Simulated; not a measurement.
**SrCa: a trial structure relaxed**

Where does SrCa go from the start given, litharge type (P4/nmm, No. 129)?

Program: an electronic-structure code. Level of theory: DFT PBE, scalar-relativistic, plane waves, PAW. These are calculated values, not measurements.

## 1. The structure to begin with

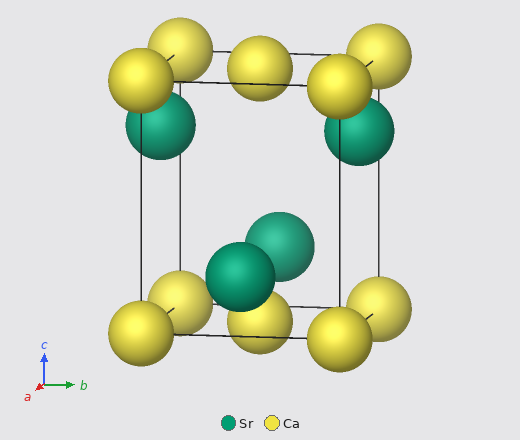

The starting structure, seen slightly off an axis (strontium teal, calcium yellow). Atoms on the faces are drawn again on the opposite ones.

Coordinates:

```
Sr Ca
1.0
     5.39477    0.00000    0.00000
     0.00000    5.39477    0.00000
     0.00000    0.00000    6.81676
Sr Ca
2 2
Cartesian
  0.0000 2.6974 1.6026
  2.6974 0.0000 5.2141
  0.0000 0.0000 0.0000
  2.6974 2.6974 0.0000
```

## 2. Probe: one point at the start

The input, input.yaml:

```yaml
crystal:
  lattice:
    - [5.3947725817, 0.0, 0.0]
    - [0.0, 5.3947725817, 0.0]
    - [0.0, 0.0, 6.8167642676]
  atoms:
    - { symbol: Sr, position: [0.0, 0.5, 0.2351] }
    - { symbol: Sr, position: [0.5, 0.0, 0.7649] }
    - { symbol: Ca, position: [0.0, 0.0, 0.0] }
    - { symbol: Ca, position: [0.5, 0.5, 0.0] }
basis:
  ecutwfc: 420
kpoints:
  mp_grid: { grid: [4, 4, 4] }
hamiltonian:
  xc: pbe
scf:
  occupations: { method: gaussian, width: 0.1 }
  lower_state_search: "off"
output:
  forces: true
  stress: true
  eigenvalues: true
```

Started as:

```bash
$ dft run input.yaml --threads 1 --pin off --max-ram 2560MiB --backend cpu --events-out ev --progress --plain --runs-dir out
```

The log of the run, shortened:

```text
[...]
SCF converged after 8 iterations
Free energy (F): -10717.096197 eV
[...]
E sigma→0 (E₀):  -10717.071539 eV
Entropy (-TS):   -0.049316 eV (-12.329 meV/atom)
Fermi energy:    4.537580 eV
[...]
--- Forces (eV/Å), atoms counted from 1 ---
  atom   1  Sr     0.00000000     0.00000000     2.25599243
  atom   2  Sr     0.00000000     0.00000000    -2.25599243
  atom   3  Ca     0.00000000     0.00000000     0.00000000
  atom   4  Ca     0.00000000     0.00000000     0.00000000
[...]
--- Stress (GPa, compression-positive) ---
        6.151608       0.000000       0.000000
        0.000000       6.151608       0.000000
        0.000000       0.000000       2.190938
  P = ⅓ Tr σ = 4.8314 GPa (48.314 kbar)
--- Band table (eV; the first three rows and the last of 18) ---
  k-point 0: bands = ["-37.1591", "-37.1431", "-32.1473", "-32.1446", "-18.3187", "-18.2988", "-18.2518", "-18.2518", "-18.1406", "-18.1406", "-14.1954", "-14.1954", "-14.1818", "-14.1818", "-14.1769", "-14.1510", "1.1894", "4.0341", "4.4167", "4.4898", "4.5585", "5.0200", "5.8108", "5.8108"]
[...]
```

Run time: 2.5 s. Hardware: 1 thread of Intel Xeon 6975P-C (Granite Rapids), shared host; peak memory 0.44 GiB.

Read-out: pressure 4.8 GPa, largest force 2.26 eV/Å, gap on this mesh none (metal). With stress or forces this large, a rough relaxation on a coarse mesh goes ahead of the careful one.

## 3. Rough relaxation on the coarse mesh

input.yaml: that of step 2 with these lines changed.

```diff
@@ -23 +23,6 @@
   eigenvalues: true
+relax:
+  adjacent_minimum: "off"
+  f_tol: 0.04
+  max_steps: 70
+  cell: { stress_tol: 0.4 }
```

Started as:

```bash
$ dft run input.yaml --threads 1 --pin off --max-ram 2560MiB --backend cpu --events-out ev --progress --plain --runs-dir out
```

The log of the run:

```text
Warning: RAYON_NUM_THREADS=1 ignored (pool sized by the plan → 1); use --threads N
Engine: dft, x86_64-unknown-linux-gnu
Pseudopotentials: kind: paw
Pseudopotential: Sr, paw, valence charge 10, recommended cutoff 420 eV (normal), Sr.paw
Pseudopotential: Ca, paw, valence charge 10, recommended cutoff 420 eV (normal), Ca.paw
Functional definition: PBE
  parameter kappa = 0.804
  parameter beta = 0.06672455060314922
  exchange = pbe_x(kappa = kappa, mu = beta*pi^2/3)
  correlation = pbe_c(beta = beta)
Crystal: 4 atoms, lattice volume = 198.392 Å³
Basis set: ecut = 420 eV, 3907 PW (Γ), exchange–correlation on 80×80×96 points (8 copies of the dense FFT grid, shifted against one another)
Bands: 24, of which v1, the nominal top of the filled ones, is band 20 counted from 1 (19 counted from 0)
Symmetry: 16 space group operations
Space group: P4/nmm (ITA 129), of the structure as read, at distance tolerance 5.8e-5 Å
k-points: 18 of 64
Non-local potential: Sr, projectors of the file, l = 0: 3, l = 1: 2, l = 2: 2
Non-local potential: Ca, projectors of the file, l = 0: 3, l = 1: 2, l = 2: 2
PAW form: soft (Blöchl's): semilocal exchange-correlation on the pseudo side does not see the compensation charge
PAW one-centre angular grid: Sr, 110 points (default); XC on 64 Gauss nodes
PAW one-centre angular grid: Ca, 110 points (default); XC on 64 Gauss nodes
Initial density: superposition of atomic densities (neutral atoms: chi_scale 0, normalization atom), corrected by the library's trained network
Initial wavefunctions: pseudopotential atomic-orbital guess
Functional: x = pbe(κ = 0.804, μ = 0.2195149727645171), c = pbe(β = 0.06672455060314922)
SCF iter   1: F=—  HF=-10717.095352 eV  |F-HF|=—  |Δ(HF+E_count)|=         —  Δρ=3.68e-3  dr2=4.39e-2  ethr=1.77e-3  ⟨swp⟩=9.4  Hψ=2425  notcnv=0
preconditioner: auto → Kerker (q_TF=auto, 2.089 Å⁻¹)  [metal: Δε(μ)=0.030 eV  Ē_g=1.511 eV  σ=0.100 eV  W_gap=0.17  n_scr=28 (ndim 8)  ℏωp=7.5 eV  f_vac=0.000  D(μ)=9.53/eV (n_scr^D=82)]
SCF iter   2: F=—  HF=-10717.096141 eV  |F-HF|=—  |Δ(HF+E_count)|=   7.89e-4  Δρ=2.32e-3  dr2=1.94e-2  ethr=1.10e-4  ⟨swp⟩=1.8  Hψ=646  notcnv=0
SCF iter   3: F=—  HF=-10717.096142 eV  |F-HF|=—  |Δ(HF+E_count)|=   1.08e-6  Δρ=5.13e-4  dr2=1.04e-3  ethr=4.85e-5  ⟨swp⟩=2.3  Hψ=598  notcnv=0
SCF iter   4: F=—  HF=-10717.096283 eV  |F-HF|=—  |Δ(HF+E_count)|=   1.40e-4  Δρ=1.89e-4  dr2=1.65e-4  ethr=2.59e-6  ⟨swp⟩=2.7  Hψ=689  notcnv=0
SCF iter   5: F=—  HF=-10717.096306 eV  |F-HF|=—  |Δ(HF+E_count)|=   2.34e-5  Δρ=6.85e-5  dr2=1.55e-5  ethr=4.13e-7  ⟨swp⟩=2.0  Hψ=518  notcnv=0
SCF iter   6: F=—  HF=-10717.096197 eV  |F-HF|=—  |Δ(HF+E_count)|=   1.09e-4  Δρ=2.65e-5  dr2=2.43e-6  ethr=3.87e-8  ⟨swp⟩=2.2  Hψ=755  notcnv=0
SCF iter   7: F=—  HF=-10717.096197 eV  |F-HF|=—  |Δ(HF+E_count)|=   1.05e-7  Δρ=7.33e-6  dr2=2.45e-7  ethr=6.09e-9  ⟨swp⟩=2.4  Hψ=633  notcnv=0
SCF iter   8: F=-10717.096197 eV  HF=-10717.096197 eV  |F-HF|=8.90e-9  |Δ(HF+E_count)|=   7.93e-8  Δρ=2.44e-6  dr2=2.25e-8  ethr=2.50e-10  ⟨swp⟩=7.9  Hψ=2060  notcnv=0
SCF 1 converged in 8 iterations: F = -10717.096197 eV  dr2 = 2.25e-8
relax step   1: F+E_penalty+E_count = -10717.09619718 eV  Δ(F+E_penalty+E_count) = +0.000e0 eV  max|allowed force component| = 2.256e0 eV/Å  Δτ_max = 0.0000 Å  P = +4.831 GPa  Ω = 198.392 Å³  (8 SCF iters, dr2 threshold 1.00e-7 eV, accepted)
Crystal: 4 atoms, lattice volume = 205.452 Å³
Basis set: ecut = 420 eV, 4003 PW (Γ), exchange–correlation on 80×80×96 points (8 copies of the dense FFT grid, shifted against one another)
Initial density: handed on by an earlier stage of this run
Initial wavefunctions: those handed on with the density
iter 1 solved again at ethr=1.60e-3 eV; its pass at ethr=3.10e-3 eV (dr2=6.40e-1 eV) is discarded
SCF iter   1: F=—  HF=-10718.364407 eV  |F-HF|=—  |Δ(HF+E_count)|=         —  Δρ=7.85e-3  dr2=6.18e-1  ethr=1.60e-3  ⟨swp⟩=1.0  Hψ=2792  notcnv=0
preconditioner: auto → Kerker (q_TF=auto, 2.077 Å⁻¹)  [metal: Δε(μ)=0.021 eV  Ē_g=1.584 eV  σ=0.100 eV  W_gap=0.12  n_scr=28 (ndim 8)  ℏωp=7.3 eV  f_vac=0.000  D(μ)=9.47/eV (n_scr^D=82)]
SCF iter   2: F=—  HF=-10718.296206 eV  |F-HF|=—  |Δ(HF+E_count)|=   6.82e-2  Δρ=4.67e-3  dr2=2.30e-1  ethr=1.55e-3  ⟨swp⟩=2.1  Hψ=487  notcnv=0
SCF iter   3: F=—  HF=-10718.257606 eV  |F-HF|=—  |Δ(HF+E_count)|=   3.86e-2  Δρ=8.15e-4  dr2=3.40e-3  ethr=5.75e-4  ⟨swp⟩=2.9  Hψ=603  notcnv=0
SCF iter   4: F=—  HF=-10718.257520 eV  |F-HF|=—  |Δ(HF+E_count)|=   8.54e-5  Δρ=2.79e-4  dr2=4.41e-4  ethr=8.50e-6  ⟨swp⟩=2.7  Hψ=721  notcnv=0
SCF iter   5: F=—  HF=-10718.257478 eV  |F-HF|=—  |Δ(HF+E_count)|=   4.23e-5  Δρ=8.80e-5  dr2=2.97e-5  ethr=1.10e-6  ⟨swp⟩=1.9  Hψ=476  notcnv=0
SCF iter   6: F=—  HF=-10718.257377 eV  |F-HF|=—  |Δ(HF+E_count)|=   1.01e-4  Δρ=3.05e-5  dr2=3.17e-6  ethr=7.42e-8  ⟨swp⟩=2.0  Hψ=619  notcnv=0
SCF iter   7: F=-10718.257379 eV  HF=-10718.257379 eV  |F-HF|=5.21e-8  |Δ(HF+E_count)|=   1.43e-6  Δρ=8.69e-6  dr2=2.94e-7  ethr=1.00e-9  ⟨swp⟩=7.8  Hψ=2078  notcnv=0
SCF 2 converged in 7 iterations: F = -10718.257379 eV  dr2 = 2.94e-7
relax step   2: F+E_penalty+E_count = -10718.25737890 eV  Δ(F+E_penalty+E_count) = -1.161e0 eV  max|allowed force component| = 2.432e0 eV/Å  Δτ_max = 0.1950 Å  P = +3.886 GPa  Ω = 205.452 Å³  energy of the carried Pulay correction = -1.378e-4 eV  (7 SCF iters, dr2 threshold 4.00e-7 eV, accepted)
Crystal: 4 atoms, lattice volume = 210.255 Å³
Basis set: ecut = 420 eV, 4123 PW (Γ), exchange–correlation on 80×80×96 points (8 copies of the dense FFT grid, shifted against one another)
iter 1 solved again at ethr=5.74e-4 eV; its pass at ethr=3.10e-3 eV (dr2=2.29e-1 eV) is discarded
SCF iter   1: F=—  HF=-10719.300515 eV  |F-HF|=—  |Δ(HF+E_count)|=         —  Δρ=4.51e-3  dr2=2.13e-1  ethr=5.74e-4  ⟨swp⟩=1.1  Hψ=2809  notcnv=0
preconditioner: auto → Kerker (q_TF=auto, 2.069 Å⁻¹)  [metal: Δε(μ)=0.013 eV  Ē_g=1.631 eV  σ=0.100 eV  W_gap=0.07  n_scr=28 (ndim 8)  ℏωp=7.2 eV  f_vac=0.000  D(μ)=7.78/eV (n_scr^D=64)]
SCF iter   2: F=—  HF=-10719.276847 eV  |F-HF|=—  |Δ(HF+E_count)|=   2.37e-2  Δρ=2.72e-3  dr2=8.45e-2  ethr=5.33e-4  ⟨swp⟩=1.4  Hψ=442  notcnv=0
SCF iter   3: F=—  HF=-10719.262349 eV  |F-HF|=—  |Δ(HF+E_count)|=   1.45e-2  Δρ=4.55e-4  dr2=1.01e-3  ethr=2.11e-4  ⟨swp⟩=2.7  Hψ=578  notcnv=0
SCF iter   4: F=—  HF=-10719.262416 eV  |F-HF|=—  |Δ(HF+E_count)|=   6.69e-5  Δρ=1.53e-4  dr2=1.41e-4  ethr=2.52e-6  ⟨swp⟩=2.6  Hψ=586  notcnv=0
SCF iter   5: F=—  HF=-10719.262264 eV  |F-HF|=—  |Δ(HF+E_count)|=   1.52e-4  Δρ=4.08e-5  dr2=8.25e-6  ethr=3.53e-7  ⟨swp⟩=2.0  Hψ=482  notcnv=0
SCF iter   6: F=—  HF=-10719.262264 eV  |F-HF|=—  |Δ(HF+E_count)|=   7.14e-7  Δρ=1.38e-5  dr2=7.12e-7  ethr=2.06e-8  ⟨swp⟩=2.7  Hψ=652  notcnv=0
SCF iter   7: F=-10719.262265 eV  HF=-10719.262265 eV  |F-HF|=5.54e-9  |Δ(HF+E_count)|=   2.24e-7  Δρ=4.60e-6  dr2=8.31e-8  ethr=1.00e-9  ⟨swp⟩=7.7  Hψ=2029  notcnv=0
SCF 3 converged in 7 iterations: F = -10719.262265 eV  dr2 = 8.31e-8
relax step   3: F+E_penalty+E_count = -10719.26226469 eV  Δ(F+E_penalty+E_count) = -1.005e0 eV  max|allowed force component| = 2.138e0 eV/Å  Δτ_max = 0.1949 Å  P = +2.665 GPa  Ω = 210.255 Å³  energy of the carried Pulay correction = -2.289e-4 eV  (7 SCF iters, dr2 threshold 4.00e-7 eV, accepted)
[... from here on, the SCF cycles and remarks between the steps are left out ...]
relax step   4: F+E_penalty+E_count = -10720.09076220 eV  Δ(F+E_penalty+E_count) = -8.285e-1 eV  max|allowed force component| = 1.714e0 eV/Å  Δτ_max = 0.1982 Å  P = +1.491 GPa  Ω = 214.360 Å³  energy of the carried Pulay correction = -3.050e-4 eV  (7 SCF iters, dr2 threshold 4.00e-7 eV, accepted)
relax step   5: F+E_penalty+E_count = -10720.71688320 eV  Δ(F+E_penalty+E_count) = -6.261e-1 eV  max|allowed force component| = 1.299e0 eV/Å  Δτ_max = 0.1975 Å  P = +0.536 GPa  Ω = 216.487 Å³  energy of the carried Pulay correction = -3.439e-4 eV  (6 SCF iters, dr2 threshold 4.00e-7 eV, accepted)
relax step   6: F+E_penalty+E_count = -10721.16190606 eV  Δ(F+E_penalty+E_count) = -4.450e-1 eV  max|allowed force component| = 9.116e-1 eV/Å  Δτ_max = 0.1949 Å  P = -0.139 GPa  Ω = 215.978 Å³  energy of the carried Pulay correction = -3.346e-4 eV  (6 SCF iters, dr2 threshold 4.00e-7 eV, accepted)
relax step   7: F+E_penalty+E_count = -10721.50086132 eV  Δ(F+E_penalty+E_count) = -3.390e-1 eV  max|allowed force component| = 7.055e-1 eV/Å  Δτ_max = 0.2000 Å  P = -0.149 GPa  Ω = 205.324 Å³  energy of the carried Pulay correction = -1.354e-4 eV  (6 SCF iters, dr2 threshold 4.00e-7 eV, accepted)
relax step   8: F+E_penalty+E_count = -10721.75565203 eV  Δ(F+E_penalty+E_count) = -2.548e-1 eV  max|allowed force component| = 4.936e-1 eV/Å  Δτ_max = 0.1945 Å  P = -0.166 GPa  Ω = 198.729 Å³  energy of the carried Pulay correction = -6.689e-6 eV  (6 SCF iters, dr2 threshold 4.00e-7 eV, accepted)
relax step   9: F+E_penalty+E_count = -10721.98285891 eV  Δ(F+E_penalty+E_count) = -2.272e-1 eV  max|allowed force component| = 3.293e-1 eV/Å  Δτ_max = 0.2000 Å  P = +0.263 GPa  Ω = 190.054 Å³  energy of the carried Pulay correction = +1.692e-4 eV  (6 SCF iters, dr2 threshold 4.00e-7 eV, accepted)
relax step  10: F+E_penalty+E_count = -10722.09923530 eV  Δ(F+E_penalty+E_count) = -1.164e-1 eV  max|allowed force component| = 4.987e-2 eV/Å  Δτ_max = 0.2000 Å  P = +0.459 GPa  Ω = 187.288 Å³  energy of the carried Pulay correction = +2.270e-4 eV  (5 SCF iters, dr2 threshold 4.00e-7 eV, accepted)
relax step  11: F+E_penalty+E_count = -10722.11984168 eV  Δ(F+E_penalty+E_count) = -2.061e-2 eV  max|allowed force component| = 2.742e-2 eV/Å  Δτ_max = 0.0141 Å  P = +0.293 GPa  Ω = 189.631 Å³  energy of the carried Pulay correction = +1.780e-4 eV  (4 SCF iters, dr2 threshold 4.00e-7 eV, accepted)
relax step  12: F+E_penalty+E_count = -10722.13304721 eV  Δ(F+E_penalty+E_count) = -1.321e-2 eV  max|allowed force component| = 1.727e-4 eV/Å  Δτ_max = 0.0167 Å  P = +0.013 GPa  Ω = 193.668 Å³  energy of the carried Pulay correction = +9.499e-5 eV  (5 SCF iters, dr2 threshold 4.00e-7 eV, accepted)
Basis set: ecut = 420 eV, 3807 PW (Γ), exchange–correlation on 80×80×80 points (8 copies of the dense FFT grid, shifted against one another)
Initial wavefunctions: pseudopotential atomic-orbital guess (no wavefunctions were taken with the density)
iter 1 solved again at ethr=3.33e-7 eV; its pass at ethr=3.10e-3 eV (dr2=1.33e-4 eV) is discarded
SCF iter   1: F=—  HF=-10722.133336 eV  |F-HF|=—  |Δ(HF+E_count)|=         —  Δρ=6.46e-5  dr2=8.93e-7  ethr=3.33e-7  ⟨swp⟩=4.0  Hψ=3598  notcnv=0
preconditioner: auto → Kerker (q_TF=auto, 2.098 Å⁻¹)  [metal: Δε(μ)=0.021 eV  Ē_g=1.864 eV  σ=0.100 eV  W_gap=0.12  n_scr=26 (ndim 8)  ℏωp=7.5 eV  f_vac=0.000  D(μ)=7.00/eV (n_scr^D=56)]
SCF iter   2: F=—  HF=-10722.133264 eV  |F-HF|=—  |Δ(HF+E_count)|=   7.21e-5  Δρ=3.39e-5  dr2=2.63e-7  ethr=2.23e-9  ⟨swp⟩=2.2  Hψ=793  notcnv=0
SCF iter   3: F=—  HF=-10722.133265 eV  |F-HF|=—  |Δ(HF+E_count)|=   1.11e-6  Δρ=1.20e-6  dr2=4.54e-9  ethr=6.58e-10  ⟨swp⟩=2.1  Hψ=702  notcnv=0
SCF iter   4: F=-10722.133265 eV  HF=-10722.133265 eV  |F-HF|=2.58e-10  |Δ(HF+E_count)|=  8.95e-10  Δρ=4.43e-7  dr2=7.66e-10  ethr=6.40e-12  ⟨swp⟩=5.1  Hψ=1652  notcnv=0
SCF 13 converged in 4 iterations: F = -10722.133265 eV  dr2 = 7.66e-10
relax step  13: F+E_penalty+E_count = -10722.13326544 eV  Δ(F+E_penalty+E_count) = -2.182e-4 eV  max|allowed force component| = 1.811e-4 eV/Å  Δτ_max = 0.0000 Å  P = +0.014 GPa  Ω = 193.668 Å³  stress off target by 5.09e-2 GPa  SCF on the basis re-selected at this cell (its energy is not comparable with the rows above)  (4 SCF iters)
basis re-selected at this cell: Δ(F+E_penalty+E_count) = -2.182e-4 eV, ΔP = +0.001 GPa vs the last step (what re-selecting the basis moved, of the pressure what is left beyond the Pulay correction that the steps carried, after the strain that the cell walked since its last selection, with what the two solves' SCF thresholds leave and, on support functions, any second-order correction that the steps lacked; it is no measure of the basis error at this ecutwfc). The dense FFT grid was sized anew with the basis: this SCF ran on 40×40×40 points, the steps before it on 40×40×48, so part of this shift can come from that change (see relax.cell in the input reference). This SCF's stress stands 5.09e-2 GPa from its target on what of the cell is left free (relax.cell.stress_tol is 4.00e-1 GPa) and its largest allowed force component is 1.81e-4 eV/Å (relax.f_tol is 4.00e-2 eV/Å): within both
SCF converged after 4 iterations
Free energy (F): -10722.133265 eV
Harris-Foulkes:  -10722.133265 eV  (|F-HF|=2.58e-10)
Internal energy: -10722.098257 eV  (E = F + TS)
E sigma→0 (E₀):  -10722.115761 eV
Entropy (-TS):   -0.035008 eV (-8.752 meV/atom)
Fermi energy:    4.990728 eV
--- Per-component energies (eV) ---
  E_band       = -622.858382
  E_kinetic    = 1033.940777
  E_local      = -3251.073032  (includes V_loc(G=0)·N_el)
  E_nonlocal   = 532.875919
  E_hartree    = 964.513313
  E_xc         = -614.298969
  E_vxc        = -657.339071  (∫ρ·V_xc dr)
  E_paw        = -7105.848171  (= ΣΔE_a)
  E_vpaw       = -210.289192  (= ΣTr[D̂ρ^β])
  E_aug_tail   = -0.000014  (compensation charges beyond the density's cutoff)
  E_ewald      = -2282.208081
  E_smearing   = -0.035008  (= −TS)
  E_closure    = -0.000000  (closes the sum)
  Σ components = -10722.133265   (vs F -10722.133265, Δ=0.00e0)
--- Forces (eV/Å), atoms counted from 1 ---
  atom   1  Sr     0.00000000     0.00000000    -0.00018107
  atom   2  Sr     0.00000000     0.00000000     0.00018107
  atom   3  Ca     0.00000000     0.00000000     0.00000000
  atom   4  Ca     0.00000000     0.00000000     0.00000000
  max |Σ_I F_I| component: 2.76e-20 eV/Å
--- Stress (GPa, compression-positive) ---
        0.047080       0.000000       0.000000
        0.000000       0.047080       0.000000
        0.000000       0.000000      -0.050881
  P = ⅓ Tr σ = 0.0144 GPa (0.144 kbar)
--- Band table (eV; the first three rows and the last of 18) ---
  k-point 0: bands = ["-37.2553", "-37.2505", "-31.3256", "-31.3086", "-18.2487", "-18.2487", "-18.2411", "-18.2316", "-18.2082", "-18.2082", "-13.3903", "-13.3903", "-13.3225", "-13.2888", "-13.2466", "-13.2466", "1.2132", "4.3027", "4.4686", "4.6555", "5.4842", "5.4842", "5.4941", "6.0076"]
  k-point 1: bands = ["-37.2553", "-37.2505", "-31.3256", "-31.3086", "-18.2485", "-18.2485", "-18.2410", "-18.2319", "-18.2082", "-18.2082", "-13.3906", "-13.3906", "-13.3255", "-13.2903", "-13.2467", "-13.2467", "1.5541", "3.7507", "4.5570", "4.9510", "5.4723", "5.4723", "5.6911", "5.9766"]
  k-point 2: bands = ["-37.2553", "-37.2505", "-31.3256", "-31.3086", "-18.2484", "-18.2484", "-18.2409", "-18.2322", "-18.2081", "-18.2081", "-13.3909", "-13.3909", "-13.3285", "-13.2919", "-13.2468", "-13.2468", "2.4975", "2.4994", "4.9248", "5.3687", "5.4612", "5.4612", "5.9144", "5.9144"]
  k-point 17: bands = ["-37.2529", "-37.2529", "-31.3170", "-31.3170", "-18.2536", "-18.2536", "-18.2370", "-18.2370", "-18.2044", "-18.2044", "-13.4098", "-13.4098", "-13.3080", "-13.3080", "-13.2325", "-13.2325", "3.8010", "3.8010", "4.1413", "4.1413", "4.8958", "4.8958", "5.1109", "5.1109"]
--- Relaxed structure (12 steps of the walk, 12 accepted, 1 SCFs on fresh bases) ---
  F+E_penalty+E_count = -10722.13326544 eV   max|allowed force component| = 1.811e-4 eV/Å   (the final SCF, on the basis selected at the relaxed cell)
  cell:  # Å, volume = 193.6680 Å³
    - [5.7752479105021495, 2.850309958850872e-33, 0.0]
    - [3.028454331279052e-33, 5.7752479105021495, 0.0]
    - [0.0, 0.0, 5.8065293845283295]
  atoms:
    - { symbol: Sr, position: [3.089752096539196e-36, 0.5, 0.5000160614808091] }
    - { symbol: Sr, position: [0.5, 2.222529716833501e-37, 0.4999839385191907] }
    - { symbol: Ca, position: [-2.5711618292780785e-37, -2.1789507027780325e-38, 1.7658029058790012e-35] }
    - { symbol: Ca, position: [0.5, 0.5, 0.0] }
```

It took 35 s on 1 thread of Intel Xeon 6975P-C (Granite Rapids), shared host; peak memory 0.48 GiB.

Step by step:

```csv
step,energy from step 1 (eV/cell),largest force component (eV/Å),pressure (GPa),volume (Å³)
1,0.0000,2.2560,4.83,198.39
2,-1.1612,2.4321,3.89,205.45
3,-2.1661,2.1385,2.66,210.25
4,-2.9946,1.7137,1.49,214.36
5,-3.6207,1.2990,0.54,216.49
6,-4.0657,0.9116,-0.14,215.98
7,-4.4047,0.7055,-0.15,205.32
8,-4.6595,0.4936,-0.17,198.73
9,-4.8867,0.3293,0.26,190.05
10,-5.0030,0.0499,0.46,187.29
11,-5.0236,0.0274,0.29,189.63
12,-5.0368,0.0002,0.01,193.67
13,-5.0371,0.0002,0.01,193.67
```

Step 1 is the start. Step 13 repeats the geometry before it on a plane-wave basis chosen anew for that cell, so its energy need not be comparable with the rows above.

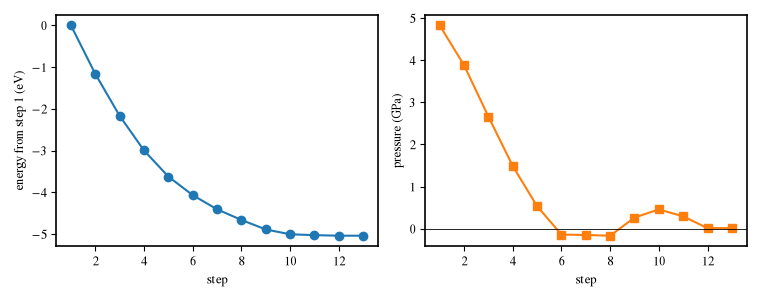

Energy and pressure along the relaxation.

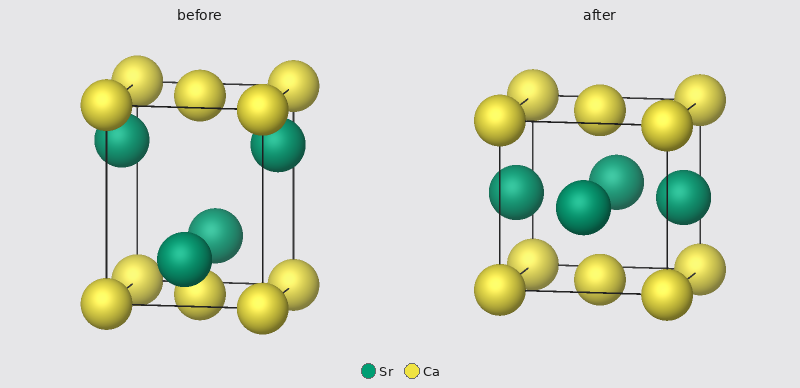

Before and after, at one scale.

|  | before | after | change |
| --- | --- | --- | --- |
| a (Å) | 5.395 | 5.775 | +7.1 % |
| b (Å) | 5.395 | 5.775 | +7.1 % |
| c (Å) | 6.817 | 5.807 | -14.8 % |
| volume (Å³/atom) | 49.60 | 48.42 | -2.4 % |
| shortest distance (Å) | 3.138 | 4.084 | +30.2 % |
| space group (0.01 Å) | P4/nmm | P4/mmm | changed |

[end of part 1 of 2]
